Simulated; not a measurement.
# C4H10SSi: shift of H14 from C5 to Si6, part 2 of 4

Wanted: the energy profile along the shift of H14 from C5 to Si6, from relaxed end points and a band of images. SMILES of the start: CC1(CS)C[SiH2]1.

RKS B3LYP-D4/6-31G*. The steps go on from the part before.

### 5 Nudged elastic band

crystal.atoms is end A as relaxed above, and neb.final_atoms is end B, turned to lie on A. With 7 inner images the band has 9 in all. The start path is listed, through a guess of the saddle.

File input.yaml:

```yaml
crystal:
  periodic: [false, false, false]
  atoms:
    - { symbol: C, position_ang: [-0.537732, -1.563248, -0.042338] }
    - { symbol: C, position_ang: [-0.036515, -0.142247, 0.169326] }
    - { symbol: C, position_ang: [1.466092, 0.031599, 0.070391] }
    - { symbol: S, position_ang: [2.182698, -0.359109, -1.600602] }
    - { symbol: C, position_ang: [-0.880895, 0.971797, -0.500189] }
    - { symbol: Si, position_ang: [-0.971784, 0.975368, 1.366833] }
    - { symbol: H, position_ang: [-0.295094, -1.909038, -1.054906] }
    - { symbol: H, position_ang: [-1.623674, -1.631836, 0.086458] }
    - { symbol: H, position_ang: [-0.074295, -2.254602, 0.671152] }
    - { symbol: H, position_ang: [1.777065, 1.045778, 0.338576] }
    - { symbol: H, position_ang: [1.981127, -0.65613, 0.748239] }
    - { symbol: H, position_ang: [1.475593, 0.56854, -2.282086] }
    - { symbol: H, position_ang: [-1.73537, 0.641554, -1.08864] }
    - { symbol: H, position_ang: [-0.326794, 1.774617, -0.987159] }
    - { symbol: H, position_ang: [-0.241464, 2.027836, 2.108053] }
    - { symbol: H, position_ang: [-2.181858, 0.456522, 2.041495] }
basis:
  gaussian: { orbitals: "6-31G*" }
hamiltonian:
  xc: b3lyp
  dispersion: d4
neb:
  order_check: false
  images: 7
  f_tol: 0.05
  max_iterations: 60
  final_atoms:
    - { symbol: C, position_ang: [-0.34678122, -2.02866071, -0.51852888] }
    - { symbol: C, position_ang: [-0.08423069, -0.63520557, -0.00585578] }
    - { symbol: C, position_ang: [1.36160944, -0.32037903, 0.2799102] }
    - { symbol: S, position_ang: [2.36758354, -0.08135189, -1.25873051] }
    - { symbol: C, position_ang: [-1.07327026, 0.26205013, 0.16959387] }
    - { symbol: Si, position_ang: [-0.99048256, 2.03704082, 0.74199242] }
    - { symbol: H, position_ang: [0.23308955, -2.22064318, -1.4292567] }
    - { symbol: H, position_ang: [-1.40610602, -2.18490929, -0.73947496] }
    - { symbol: H, position_ang: [-0.03395267, -2.77881521, 0.22078282] }
    - { symbol: H, position_ang: [1.48027807, 0.55884167, 0.91311383] }
    - { symbol: H, position_ang: [1.84984411, -1.1627587, 0.7815635] }
    - { symbol: H, position_ang: [1.66238899, 0.97086546, -1.72605927] }
    - { symbol: H, position_ang: [-2.08013425, -0.08531501, -0.07493375] }
    - { symbol: H, position_ang: [-1.7550352, 2.89428341, -0.2057569] }
    - { symbol: H, position_ang: [0.4027654, 2.55347318, 0.80893347] }
    - { symbol: H, position_ang: [-1.61046622, 2.19888493, 2.08730964] }
  initial_path:
    images:
      - { positions_ang: [[-0.537732, -1.563248, -0.042338], [-0.036515, -0.142247, 0.169326], [1.466092, 0.031599, 0.070391], [2.182698, -0.359109, -1.600602], [-0.880895, 0.971797, -0.500189], [-0.971784, 0.975368, 1.366833], [-0.295094, -1.909038, -1.054906], [-1.623674, -1.631836, 0.086458], [-0.074295, -2.254602, 0.671152], [1.777065, 1.045778, 0.338576], [1.981127, -0.65613, 0.748239], [1.475593, 0.56854, -2.282086], [-1.73537, 0.641554, -1.08864], [-0.326794, 1.774617, -0.987159], [-0.241464, 2.027836, 2.108053], [-2.181858, 0.456522, 2.041495]] }
      - { positions_ang: [[-0.53251285, -1.57097576, -0.04935595], [-0.02755869, -0.14877188, 0.03605781], [1.45935757, 0.04064008, 0.03582225], [2.262442, -0.42018097, -1.56036058], [-0.88755877, 0.97246183, -0.52200811], [-0.99278564, 1.02147409, 1.32109205], [-0.23719977, -2.00173778, -0.97685123], [-1.61839995, -1.61854049, -0.00688805], [-0.14880618, -2.15203056, 0.75018298], [1.76377488, 1.06749479, 0.26389435], [1.92662372, -0.59928594, 0.7848734], [1.55955812, 0.44719066, -2.30665499], [-1.77281517, 0.67879008, -1.09756469], [-0.53764491, 1.95971687, -0.70763776], [-0.14989744, 1.92425595, 2.06641399], [-2.08947692, 0.37690003, 2.01358755]] }
      - { positions_ang: [[-0.5272937, -1.57870351, -0.0563739], [-0.01860238, -0.15529676, -0.09721037], [1.45262314, 0.04968116, 0.00125349], [2.342186, -0.48125294, -1.52011915], [-0.89422254, 0.97312666, -0.54382723], [-1.01378727, 1.06758018, 1.27535109], [-0.17930554, -2.09443756, -0.89879647], [-1.6131259, -1.60524497, -0.1002341], [-0.22331736, -2.04945912, 0.82921395], [1.75048476, 1.08921158, 0.1892127], [1.87212043, -0.54244189, 0.82150781], [1.64352324, 0.32584132, -2.33122397], [-1.81026033, 0.71602616, -1.10648939], [-0.74849583, 2.14481674, -0.42811653], [-0.05833089, 1.8206759, 2.02477497], [-1.99709584, 0.29727806, 1.98568009]] }
      - { positions_ang: [[-0.52207455, -1.58643127, -0.06339185], [-0.00964607, -0.16182163, -0.23047856], [1.44588872, 0.05872224, -0.03331526], [2.42193, -0.54232491, -1.47987773], [-0.90088631, 0.97379149, -0.56564634], [-1.03478891, 1.11368627, 1.22961014], [-0.1214113, -2.18713735, -0.8207417], [-1.60785184, -1.59194946, -0.19358015], [-0.29782855, -1.94688768, 0.90824493], [1.73719464, 1.11092836, 0.11453105], [1.81761715, -0.48559783, 0.85814221], [1.72748836, 0.20449198, -2.35579296], [-1.8477055, 0.75326224, -1.11541408], [-0.95934674, 2.32991661, -0.14859529], [0.03323567, 1.71709585, 1.98313596], [-1.90471477, 0.21765609, 1.95777264]] }
      - { positions_ang: [[-0.5168554, -1.59415902, -0.0704098], [-0.00068976, -0.16834651, -0.36374674], [1.43915429, 0.06776332, -0.06788402], [2.50167401, -0.60339689, -1.43963631], [-0.90755008, 0.97445632, -0.58746545], [-1.05579054, 1.15979236, 1.18386919], [-0.06351707, -2.27983713, -0.74268694], [-1.60257779, -1.57865394, -0.2869262], [-0.37233973, -1.84431624, 0.98727591], [1.72390452, 1.13264515, 0.03984939], [1.76311386, -0.42875378, 0.89477661], [1.81145348, 0.08314264, -2.38036194], [-1.88515067, 0.79049831, -1.12433877], [-1.17019765, 2.51501648, 0.13092595], [0.12480223, 1.6135158, 1.94149695], [-1.81233369, 0.13803412, 1.92986518]] }
      - { positions_ang: [[-0.47433686, -1.70278445, -0.18243957], [-0.02157499, -0.28506128, -0.274274], [1.41976808, -0.02927227, 0.01906454], [2.46815139, -0.47288564, -1.39440986], [-0.94898012, 0.79635478, -0.39820062], [-1.03946355, 1.37910447, 1.07339999], [0.01063458, -2.26503864, -0.91432938], [-1.55345985, -1.73021778, -0.40006339], [-0.28774296, -2.07794098, 0.79565263], [1.66299791, 0.98919428, 0.2581655], [1.78479642, -0.61225501, 0.86647334], [1.77418736, 0.30507335, -2.21678628], [-1.93389656, 0.57154498, -0.86198752], [-1.31640704, 2.60983321, 0.04675524], [0.19429302, 1.84850515, 1.65835608], [-1.76186682, 0.65324682, 1.9692263]] }
      - { positions_ang: [[-0.43181831, -1.81140987, -0.29446934], [-0.04246023, -0.40177604, -0.18480126], [1.40038186, -0.12630785, 0.10601309], [2.43462877, -0.34237439, -1.34918341], [-0.99041017, 0.61825323, -0.20893579], [-1.02313655, 1.59841659, 0.9629308], [0.08478624, -2.25024016, -1.08597182], [-1.50434191, -1.88178161, -0.51320058], [-0.2031462, -2.31156572, 0.60402936], [1.6020913, 0.84574341, 0.47648161], [1.80647899, -0.79575624, 0.83817006], [1.73692124, 0.52700405, -2.05321061], [-1.98264246, 0.35259165, -0.59963626], [-1.46261643, 2.70464994, -0.03741547], [0.26378381, 2.08349449, 1.37521521], [-1.71139996, 1.16845952, 2.00858741]] }
      - { positions_ang: [[-0.38929977, -1.92003529, -0.40649911], [-0.06334546, -0.51849081, -0.09532852], [1.38099565, -0.22334344, 0.19296164], [2.40110616, -0.21186314, -1.30395696], [-1.03184021, 0.44015168, -0.01967096], [-1.00680956, 1.8177287, 0.85246161], [0.1589379, -2.23544167, -1.25761426], [-1.45522397, -2.03334545, -0.62633777], [-0.11854944, -2.54519047, 0.41240609], [1.54118468, 0.70229254, 0.69479772], [1.82816155, -0.97925747, 0.80986678], [1.69965511, 0.74893476, -1.88963494], [-2.03138835, 0.13363832, -0.33728501], [-1.60882581, 2.79946668, -0.12158618], [0.33327461, 2.31848383, 1.09207434], [-1.66093309, 1.68367223, 2.04794853]] }
      - { positions_ang: [[-0.34678122, -2.02866071, -0.51852888], [-0.08423069, -0.63520557, -0.00585578], [1.36160944, -0.32037903, 0.2799102], [2.36758354, -0.08135189, -1.25873051], [-1.07327026, 0.26205013, 0.16959387], [-0.99048256, 2.03704082, 0.74199242], [0.23308955, -2.22064318, -1.4292567], [-1.40610602, -2.18490929, -0.73947496], [-0.03395267, -2.77881521, 0.22078282], [1.48027807, 0.55884167, 0.91311383], [1.84984411, -1.1627587, 0.7815635], [1.66238899, 0.97086546, -1.72605927], [-2.08013425, -0.08531501, -0.07493375], [-1.7550352, 2.89428341, -0.2057569], [0.4027654, 2.55347318, 0.80893347], [-1.61046622, 2.19888493, 2.08730964]] }
```

On the command line:

```sh
$ dft run input.yaml --threads 2 --pin off --max-ram 3072MiB --backend cpu --events-out ev --progress --plain --runs-dir out
```

The program printed, shortened:

```text
Warning: RAYON_NUM_THREADS=2 ignored (pool sized by the plan → 2); use --threads N
[...]
Functional definition: B3LYP
[...]
1355 factors; integrals over basis functions are off by at most 4.9e-4 eV
[...]
mean field -23023.08366870 eV, -846.0827192180 hartree, gradient 2.4e-5 eV, S^2 0.000000; 0 other end points of the search recorded, 0 dependent functions left out
[...]
NEB end point (image 8): max|allowed force component| = 7.453e-3 eV/Å (the criterion of neb.relax_end_points is 1.000e-2)
1355 factors; integrals over basis functions are off by at most 4.8e-4 eV
mean field -23022.57882128 eV, -846.0641664175 hartree, gradient 2.4e-5 eV, S^2 0.000000; 0 other end points of the search recorded, 0 dependent functions left out
[...]
reference -23022.57909407 eV, -846.0641764424 hartree; 32, 32 occupied and 86, 86 virtual orbitals, 1355 factors
```

### 6 The log goes on: band between the two ends

The log, continued, shortened:

```text
1355 factors; integrals over basis functions are off by at most 4.8e-4 eV
[...]
mean field -23021.31132643 eV, -846.0175868409 hartree, gradient 3.5e-5 eV, S^2 0.000000; 0 other end points of the search recorded, 0 dependent functions left out
[...]
reference -23021.31160377 eV, -846.0175970331 hartree; 32, 32 occupied and 86, 86 virtual orbitals, 1355 factors
1355 factors; integrals over basis functions are off by at most 6.4e-4 eV
[...]
Atom 12 at    -1.644546     0.603785    -1.255796 Å, force     0.000464     0.003081    -0.003385 eV/Å
Atom 13 at    -1.345587     2.050882     0.070398 Å, force    -0.005154     0.003086     0.001095 eV/Å
Atom 14 at     0.029396     1.914266     2.012151 Å, force     0.000427     0.000826    -0.002910 eV/Å
Atom 15 at    -2.006250     0.464304     1.926609 Å, force    -0.000453    -0.000625     0.002587 eV/Å
Dipole moment:    -0.418785    -0.015805     0.537400 e Å
this run last wrote the band of iteration 21 to <dir>
```

Run time: 4.5 min. Hardware: 2 threads of AMD EPYC 9R45 (Zen 5), shared host; peak memory 0.33 GiB.

### 7 Images and barrier

Images 0 and 8 are the ends. Energies count from image 0; the path length is the program's own measure over all atoms.

```tsv
image	path (Å)	energy (eV)	H14–C5 (Å)	H14–Si6 (Å)	band force (eV/Å)
0	0.000	0.0000	1.09	2.57	-
1	0.678	0.2113	1.08	2.38	0.011
2	1.357	1.6485	1.13	1.93	0.030
3*	2.035	2.8843	1.70	1.53	0.023
4	3.121	1.5203	2.41	1.45	0.010
5	4.207	0.2722	2.77	1.48	0.008
6	5.292	-0.2934	2.83	1.49	0.013
7	6.378	-0.5220	2.79	1.49	0.006
8	7.464	-0.5560	2.74	1.49	-
```

The star marks the climbing image.

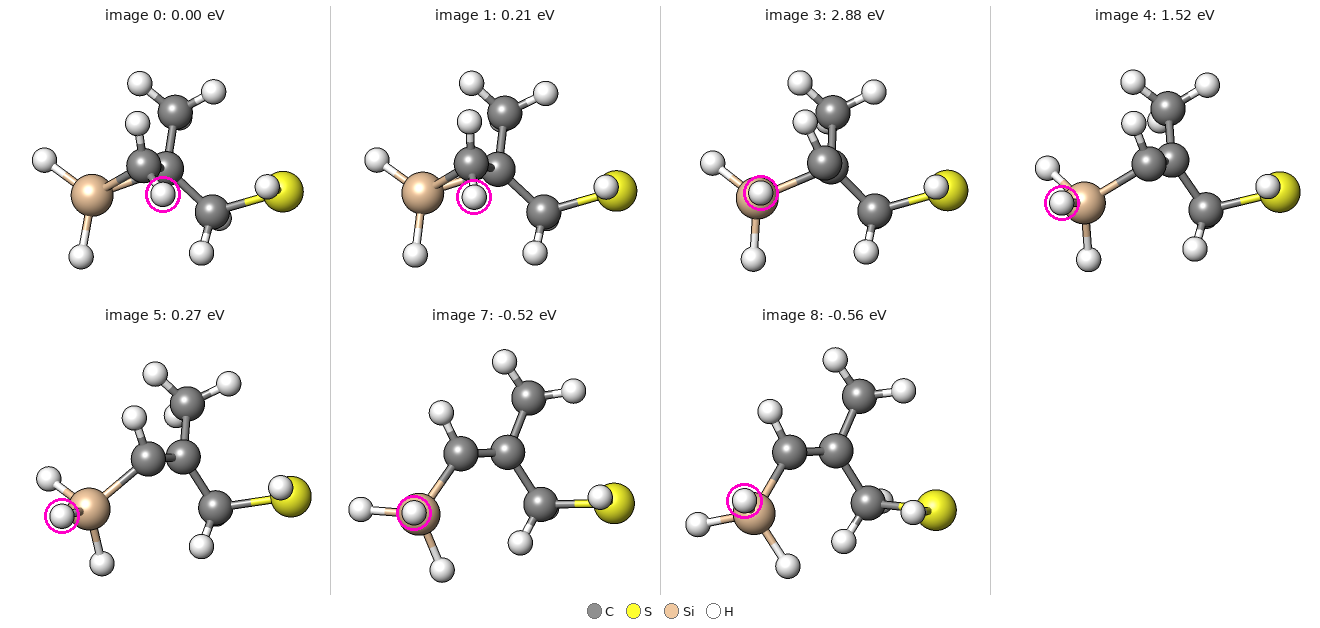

Snapshots along the band, viewed from a chosen angle. Ringed: H14. Sticks join atoms closer than a bonding distance in each image.

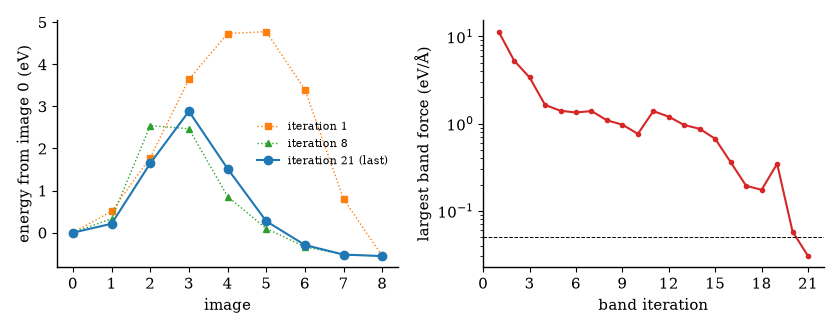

Left: energy of each image for early iterations and the last one (lines only join the points; early values far above the last band run off the scale). Right: the largest band force by iteration, with the threshold dashed.

How the highest energy settled:

```tsv
iteration	highest image above image 0 (eV)	largest band force (eV/Å)
1	4.7760	11.346
3	3.3723	3.388
5	3.4491	1.404
7	2.6716	1.395
9	2.5722	0.973
11	2.3805	1.393
13	2.6812	0.963
15	2.9470	0.670
17	2.8895	0.194
19	2.8851	0.347
21	2.8843	0.030
```

Positions of all images (Å):

```xyz
16
image=0 dE=0.0000
C    -0.538   -1.563   -0.042
C    -0.037   -0.142    0.169
C     1.466    0.032    0.070
S     2.183   -0.359   -1.601
C    -0.881    0.972   -0.500
Si   -0.972    0.975    1.367
H    -0.295   -1.909   -1.055
H    -1.624   -1.632    0.086
H    -0.074   -2.255    0.671
H     1.777    1.046    0.339
H     1.981   -0.656    0.748
H     1.476    0.569   -2.282
H    -1.735    0.642   -1.089
H    -0.327    1.775   -0.987
H    -0.241    2.028    2.108
H    -2.182    0.457    2.041
16
image=1 dE=0.2113
C    -0.543   -1.519   -0.052
C    -0.024   -0.090    0.097
C     1.484    0.041    0.029
S     2.272   -0.490   -1.568
C    -0.962    0.986   -0.505
Si   -0.982    0.907    1.363
H    -0.200   -1.983   -0.985
H    -1.638   -1.551   -0.039
H    -0.186   -2.133    0.782
H     1.820    1.057    0.249
H     1.937   -0.622    0.775
H     1.662    0.434   -2.339
H    -1.747    0.645   -1.176
H    -0.618    1.990   -0.719
H    -0.208    1.994    2.007
H    -2.090    0.313    2.126
16
image=2 dE=1.6485
C    -0.558   -1.507   -0.046
C    -0.012   -0.070    0.035
C     1.503    0.012    0.028
S     2.303   -0.527   -1.550
C    -0.836    0.987   -0.701
Si   -0.925    0.942    1.284
H    -0.211   -2.028   -0.944
H    -1.654   -1.532   -0.040
H    -0.213   -2.082    0.822
H     1.841    1.026    0.250
H     1.908   -0.653    0.798
H     1.685    0.403   -2.307
H    -1.699    0.624   -1.247
H    -1.013    2.033   -0.312
H    -0.078    1.954    1.968
H    -2.065    0.395    2.007
16
image=3 dE=2.8843
C    -0.578   -1.520   -0.024
C    -0.037   -0.080   -0.043
C     1.496   -0.004    0.026
S     2.300   -0.548   -1.546
C    -0.622    0.917   -0.969
Si   -0.897    1.109    1.192
H    -0.227   -2.052   -0.915
H    -1.673   -1.538   -0.025
H    -0.226   -2.077    0.852
H     1.833    1.013    0.239
H     1.895   -0.665    0.802
H     1.681    0.389   -2.298
H    -1.645    0.604   -1.256
H    -1.346    2.051    0.070
H     0.029    1.914    2.012
H    -2.006    0.464    1.927
16
image=4 dE=1.5203
C    -0.538   -1.652   -0.105
C     0.054   -0.287   -0.241
C     1.519   -0.084    0.047
S     2.380   -0.582   -1.522
C    -0.630    0.798   -0.707
Si   -0.997    1.510    0.985
H    -0.234   -2.276   -0.943
H    -1.630   -1.580   -0.071
H    -0.201   -2.118    0.829
H     1.773    0.960    0.247
H     1.925   -0.725    0.831
H     1.720    0.323   -2.283
H    -1.616    0.558   -1.145
H    -1.766    2.599    0.420
H     0.105    1.932    1.889
H    -1.887    0.605    1.813
16
image=5 dE=0.2722
C    -0.447   -1.806   -0.280
C     0.047   -0.387   -0.254
C     1.495   -0.140    0.060
S     2.485   -0.556   -1.457
C    -0.821    0.633   -0.434
Si   -1.066    1.815    0.955
H    -0.040   -2.435   -1.073
H    -1.540   -1.805   -0.320
H    -0.167   -2.254    0.686
H     1.696    0.901    0.319
H     1.899   -0.788    0.843
H     1.803    0.279   -2.271
H    -1.782    0.351   -0.874
H    -1.795    3.031    0.542
H     0.162    2.120    1.736
H    -1.951    1.018    1.865
16
image=6 dE=-0.2934
C    -0.374   -1.913   -0.422
C    -0.011   -0.470   -0.185
C     1.438   -0.176    0.095
S     2.501   -0.503   -1.392
C    -0.974    0.473   -0.152
Si   -1.073    1.965    0.947
H     0.184   -2.392   -1.230
H    -1.447   -2.013   -0.601
H    -0.145   -2.465    0.502
H     1.600    0.855    0.413
H     1.854   -0.841    0.860
H     1.827    0.314   -2.230
H    -1.959    0.142   -0.489
H    -1.667    3.175    0.321
H     0.225    2.312    1.583
H    -2.002    1.517    2.024
16
image=7 dE=-0.5220
C    -0.340   -1.981   -0.507
C    -0.057   -0.564   -0.073
C     1.393   -0.237    0.176
S     2.445   -0.342   -1.349
C    -1.050    0.326    0.114
Si   -1.043    2.028    0.879
H     0.256   -2.265   -1.380
H    -1.400   -2.123   -0.737
H    -0.071   -2.675    0.301
H     1.524    0.749    0.621
H     1.849   -0.973    0.849
H     1.745    0.556   -2.075
H    -2.055   -0.036   -0.120
H    -1.570    3.060   -0.056
H     0.302    2.459    1.341
H    -1.950    1.998    2.061
16
image=8 dE=-0.5560
C    -0.347   -2.029   -0.519
C    -0.084   -0.635   -0.006
C     1.362   -0.320    0.280
S     2.368   -0.081   -1.259
C    -1.073    0.262    0.170
Si   -0.990    2.037    0.742
H     0.233   -2.221   -1.429
H    -1.406   -2.185   -0.739
H    -0.034   -2.779    0.221
H     1.480    0.559    0.913
H     1.850   -1.163    0.782
H     1.662    0.971   -1.726
H    -2.080   -0.085   -0.075
H    -1.755    2.894   -0.206
H     0.403    2.553    0.809
H    -1.610    2.199    2.087
```

### 8 Vibrations at the top

The geometry is the highest inner image of the first converged band.

File input.yaml:

```yaml
crystal:
  periodic: [false, false, false]
  atoms:
    - { symbol: C, position_ang: [-0.578116, -1.520307, -0.023833] }
    - { symbol: C, position_ang: [-0.037302, -0.079926, -0.043219] }
    - { symbol: C, position_ang: [1.495893, -0.004179, 0.025662] }
    - { symbol: S, position_ang: [2.300169, -0.548302, -1.545501] }
    - { symbol: C, position_ang: [-0.621635, 0.917427, -0.968721] }
    - { symbol: Si, position_ang: [-0.896608, 1.1086, 1.191885] }
    - { symbol: H, position_ang: [-0.227059, -2.051664, -0.915101] }
    - { symbol: H, position_ang: [-1.672683, -1.537797, -0.024846] }
    - { symbol: H, position_ang: [-0.226493, -2.076855, 0.852371] }
    - { symbol: H, position_ang: [1.832552, 1.012824, 0.238588] }
    - { symbol: H, position_ang: [1.894505, -0.664773, 0.802114] }
    - { symbol: H, position_ang: [1.680863, 0.389117, -2.298159] }
    - { symbol: H, position_ang: [-1.644546, 0.603785, -1.255796] }
    - { symbol: H, position_ang: [-1.345587, 2.050882, 0.070398] }
    - { symbol: H, position_ang: [0.029396, 1.914266, 2.012151] }
    - { symbol: H, position_ang: [-2.00625, 0.464304, 1.926609] }
basis:
  gaussian: { orbitals: "6-31G*" }
hamiltonian:
  xc: b3lyp
  dispersion: d4
phonons: {}
```

On the command line:

```sh
$ dft run input.yaml --threads 2 --pin off --max-ram 3072MiB --backend cpu --events-out ev --progress --plain --runs-dir out
```

The program printed, shortened:

```text
Warning: RAYON_NUM_THREADS=2 ignored (pool sized by the plan → 2); use --threads N
[...]
Functional definition: B3LYP
[...]
1350 factors; integrals over basis functions are off by at most 5.0e-4 eV
[...]
mean field -23020.18360096 eV, -845.9761436943 hartree, gradient 1.2e-5 eV, S^2 0.000000; 0 other end points of the search recorded, 0 dependent functions left out
[...]
reference -23020.18388175 eV, -845.9761540132 hartree; 32, 32 occupied and 86, 86 virtual orbitals, 1350 factors
[...]
WARN: phonons: modes at or below zero, which the zero-point energy, F, S and C_V leave out: 1, the lowest at -784.70 cm⁻¹. A minimum has none, and a first-order saddle one
[...]
Atom 10 at     1.894505    -0.664773     0.802114 Å, force    -0.002112    -0.000027     0.001936 eV/Å
Atom 11 at     1.680863     0.389117    -2.298159 Å, force    -0.000176     0.002907    -0.002833 eV/Å
Atom 12 at    -1.644546     0.603785    -1.255796 Å, force     0.000474     0.003073    -0.003575 eV/Å
Atom 13 at    -1.345587     2.050882     0.070398 Å, force    -0.005196     0.003072     0.001100 eV/Å
Atom 14 at     0.029396     1.914266     2.012151 Å, force     0.000406     0.000879    -0.002918 eV/Å
Atom 15 at    -2.006250     0.464304     1.926609 Å, force    -0.000454    -0.000622     0.002585 eV/Å
Dipole moment:    -0.418780    -0.015804     0.537399 e Å
[...]
```

Wall time 2.1 min (2 threads of AMD EPYC 9R45 (Zen 5), shared host); peak memory 0.33 GiB.

Of 42 modes, 1 is imaginary by more than 30 cm⁻¹ (785i cm⁻¹).

(Part 2 of 4 ends here.)
